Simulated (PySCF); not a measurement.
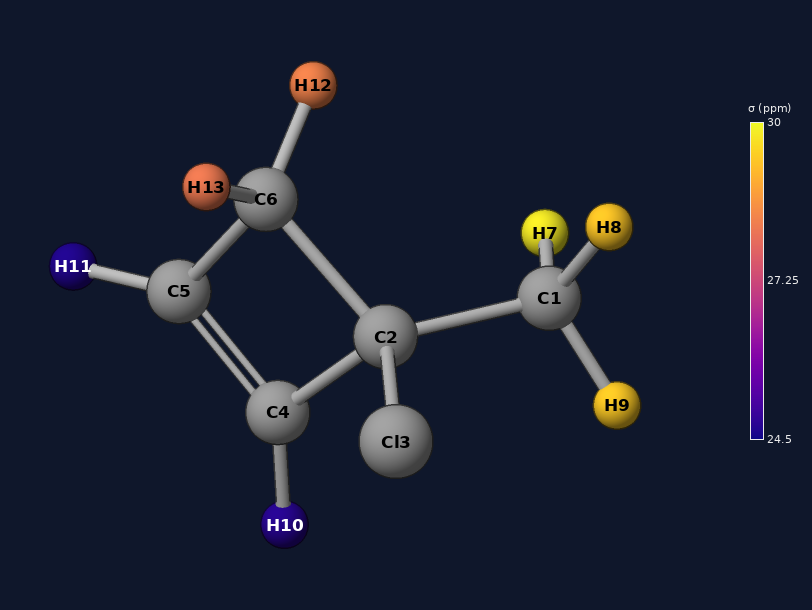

Atoms are coloured by their isotropic NMR shieldings (H only, the others grey). Computed geometry: PBE0-D3(BJ)/def2-SVP optimisation. No frequency run is at hand to confirm it as a minimum. Method: GIAO PBE0/pcSseg-1 NMR shielding, non-relativistic, IEF-PCM chloroform (PySCF 2.14.0).

List the isotropic NMR shieldings of the H atoms.

```json
{"atom": "H7", "σ (ppm)": "29.82"}
{"atom": "H8", "σ (ppm)": "29.35"}
{"atom": "H9", "σ (ppm)": "29.38"}
{"atom": "H10", "σ (ppm)": "24.75"}
{"atom": "H11", "σ (ppm)": "24.69"}
{"atom": "H12", "σ (ppm)": "28.34"}
{"atom": "H13", "σ (ppm)": "28.18"}
```

The PBE0/pcSseg-1 NMR shielding run behind this (13 atoms in its input) took 30 s (wall time) on one thread (processor not recorded).
